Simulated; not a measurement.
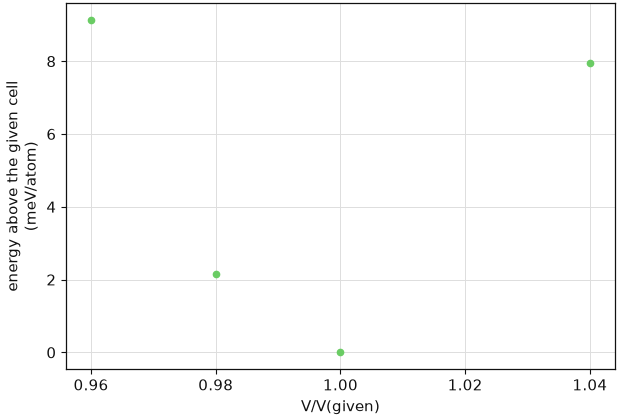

The plot gives the computed energy above the given cell against V/V(given) for ThAgS₂, space group R-3m (No. 166) (cell built by us, not taken from a database).

Cell as given: a = 6.699 Å, b = 6.699 Å, c = 6.699 Å, α = 34.51°, β = 34.51°, γ = 34.51°; 4 atoms.

How it was computed, with an electronic-structure code: plane-wave density functional theory, PAW datasets, Gaussian smearing 0.05 eV: equation of state, the given cell scaled in volume with shape and atoms relaxed at each volume (as far as symmetry leaves them free); third-order Birch-Murnaghan fit. Level: PBEsol, no spin polarisation.

PAW set soft_2; wave cutoff 420 eV; k mesh 10×10×10; symmetry use detected.

V(given) is 21.51 Å³/atom.

The point at V/V(given) 1.02 is left out of the plot. What does the calculation give there?

```
V/V(given)  energy above the given cell (meV/atom)
      1.02                                    2.11
```

Wall times with 4 atoms in the input, where recorded: PBEsol single point, 21 s; PBEsol fixed-volume relaxation (4 runs), 18 to 26 s each. They ran on 4 threads of Arm Neoverse V1. The times give a sense of scale, and aren't a controlled comparison. The hosts were shared, and the program was a development build.
